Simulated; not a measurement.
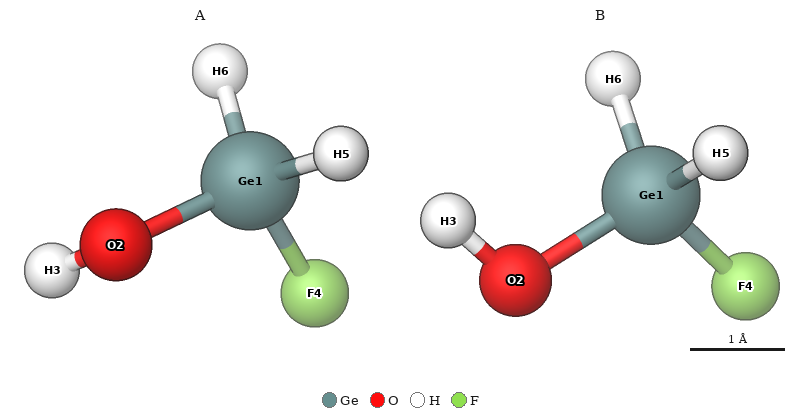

Two geometries of GeH$_{3}$OF, drawn at one scale. One is the start of a relaxation, the other its converged end. Style: ball-and-stick. Shown at a tilt.

These are results of an electronic-structure code, RHF/def2-TZVP, not measurements. Settings: no spin polarisation; force threshold 0.02 eV/Å; at most 40 steps.

Question: Which of the two is the end point?

Answer: Structure A is the relaxed one. The run prepares the start of a later molecular dynamics calculation, from a guessed geometry. The atom that moves furthest after the best rigid fit is H3 (0.74 Å). By element the largest moves are H 0.74 Å, O 0.53 Å, F 0.34 Å, Ge 0.19 Å. Among the contacts that change: O2–H3 1.010 → 0.941 Å, Ge1–F4 1.680 → 1.713 Å, Ge1–O2 1.770 → 1.740 Å, Ge1–H5 1.549 → 1.521 Å. Among the angles between lasting bonds that change: Ge1–O2–H3 109.5° → 117.6°, H5–Ge1–H6 109.5° → 116.1°, F4–Ge1–H6 109.5° → 105.6°. Among other motions, groups turn about Ge1–O2 by about 100°. After 13 accepted moves (16 points after the start) the energy has fallen by 28.5 kJ/mol. Largest force component: 2.9 eV/Å at the start, 0.0046 eV/Å at the end. The line search rejected the trial steps at points 8, 12, 15 of the run, counted from 0. The forces were under the threshold at step 14 (counted from 0), but the run went on from there.

Limits of the set-up: Hartree-Fock leaves out electron correlation.

The run behind this (6 atoms in its input) took 26 s on 2 threads of Arm Neoverse V1, with a peak memory of 0.24 GiB. Command: `dft run input.yaml --threads 2 --pin off --max-ram 3072MiB --backend cpu --events-out ev --progress --plain --runs-dir out`. The host was shared, so the time is rough. The program was a development build.
